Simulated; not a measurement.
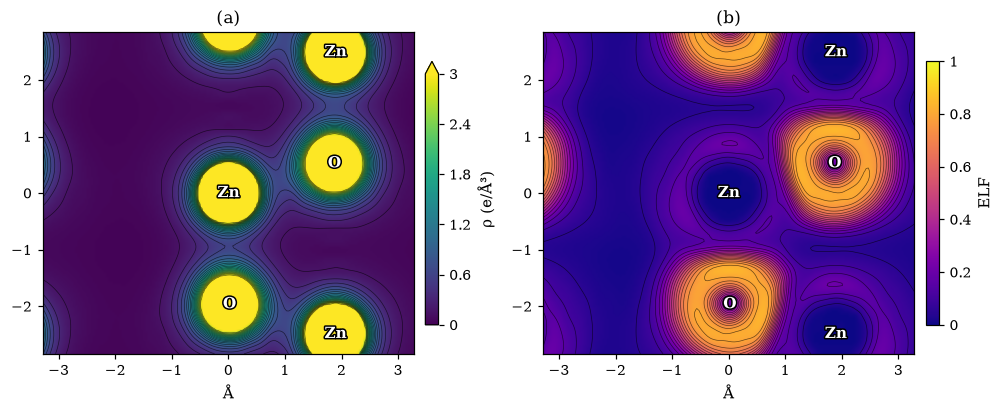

Figure. ZnO. (a) valence pseudo-density; (b) ELF on the (100) plane of the conventional cell.

Space group Cmc2₁; a generated structure, not necessarily the stable one; computed pressure about 5 GPa in this cell.

Method: DFT PBEsol, scalar-relativistic, plane waves, PAW.

The density is the valence pseudo-density of a PAW calculation; it isn't the true density close to the nuclei.

```yaml
crystal:
  lattice:
    - [-3.11000, 0.00000, 0.00000]
    - [0.00000, 0.00000, -5.86369]
    - [0.00000, -4.98000, 0.00000]
  atoms:
    - { symbol: Zn, position: [0.50000, 0.83864, 0.00719] }
    - { symbol: O, position: [0.50000, 0.84189, 0.61281] }
    - { symbol: Zn, position: [0.00000, 0.66136, 0.50719] }
    - { symbol: O, position: [0.00000, 0.65811, 0.11281] }
    - { symbol: Zn, position: [0.00000, 0.33864, 0.00719] }
    - { symbol: O, position: [0.00000, 0.34189, 0.61281] }
    - { symbol: Zn, position: [0.50000, 0.16136, 0.50719] }
    - { symbol: O, position: [0.50000, 0.15811, 0.11281] }
```

> Describe what can be read from this map.

The section cuts through Zn and O sites. Zn–O (1.96 Å): ρ is about 0.61 e/Å³ halfway; the ELF peaks at about 0.85 in the valence shell of O, 0.6 Å from its nucleus, and is about 0.25 at the midpoint; no shared electron pair shows on this line. Between the atoms the lowest density in this plane is 0.03 e/Å³.

Cost: the PBEsol cell relaxation behind this (8 atoms in its input) needed 32 s (wall time) on 4 threads of Arm Neoverse V2, with a peak memory of 0.41 GiB. The command was `dft run input.yaml --threads 4 --pin off --max-ram 11264MiB --backend cpu --events-out ev --progress --plain --runs-dir out`. The host was shared, so the time is rough. The program was a development build.
